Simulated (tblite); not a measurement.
**Run report: AlHBr3 (charge +1), frequency calculation**

System: AlHBr3, charge +1.
Method: GFN2-xTB harmonic vibrations, gas phase (tblite 0.8.0).

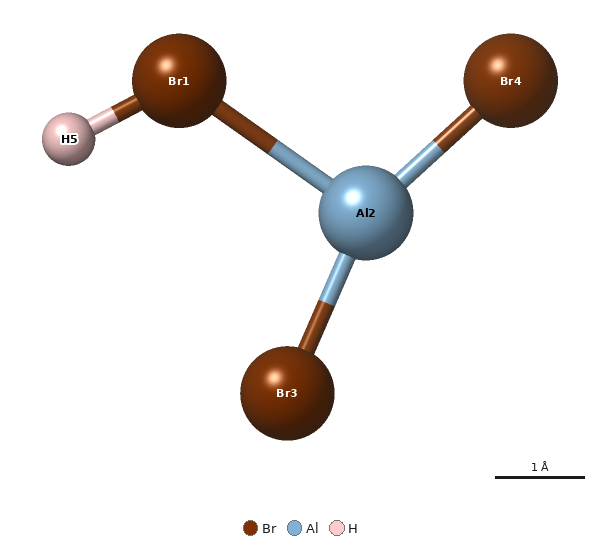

**Figure 1.** The structure (ball-and-stick view, seen on its broad side; atoms are numbered from 1 in the order of the input). Sticks mark near contacts. Bond lengths as drawn: Al–Br 2.21 to 2.58 Å and Br–H 1.41 Å.

## The input
```
{"job": {"kind": "ir", "xc": "GFN2-xTB", "basis": "xTB"}, "charge": 1, "multiplicity": 1}
Br     1.357735     1.656860    -0.575280
Al    -0.146382    -0.375128    -0.057213
Br    -2.170523     0.530872    -0.146405
Br     1.330274    -2.002195     0.216397
H      0.710131     2.889979    -0.808775
```

The first line tells a small driver script what to run in tblite; the rest is the geometry in Å.

Run on 1 CPU thread, shared host.

Launched with:
```bash
OMP_NUM_THREADS=1 python <driver script> task.json out
```

## What the program printed
```
mode    cm-1     km/mol
  1      70.2      1.62
  2      91.8     12.89
  3     166.9     43.19
  4     174.0     99.13
  5     176.6     28.71
  6     307.4      8.13
  7     311.0    122.17
  8     666.8      8.31
  9    2237.8    272.71
ZPE 25.137  H(298)-E 46.351  G(298)-E -67.132 kJ/mol  S 380.62 J/(mol K)
```

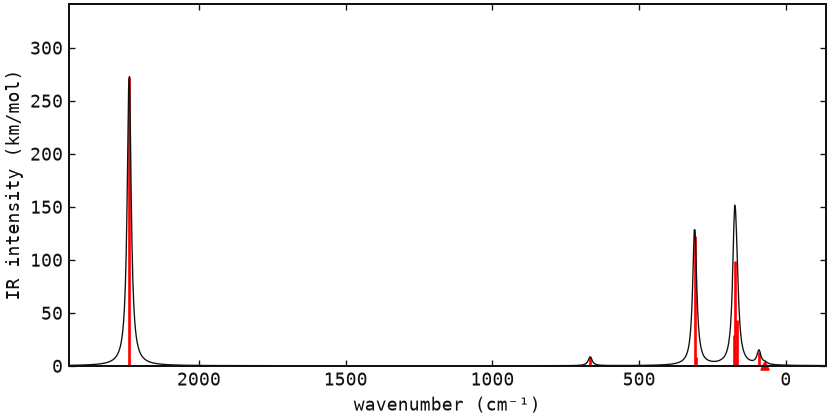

**Figure 2.** Harmonic infrared spectrum, unscaled: sticks (degenerate modes added up, dark ones marked on the axis) with a Lorentzian envelope of 16 cm⁻¹ full width, scaled to the tallest stick. 9 modes from 70 to 2238 cm⁻¹, none imaginary. The strongest line is at 2238 cm⁻¹ (273 km/mol). All modes, in cm⁻¹ (km/mol): 70 (1.6), 92 (12.9), 167 (43), 174 (99), 177 (29), 307 (8.1), 311 (122), 667 (8.3), 2238 (273).

## Results in brief

| quantity | value |
| --- | --- |
| outcome | converged |
| total energy | −367.2245 eV |
| zero-point energy | 6.0080 kcal/mol |
| peak memory | 0.29 GiB |

Time and hardware: the GFN2-xTB harmonic vibrations run behind this (5 atoms in its input) took 0.26 s on one thread of Arm Neoverse N1. The machine was shared with other jobs.
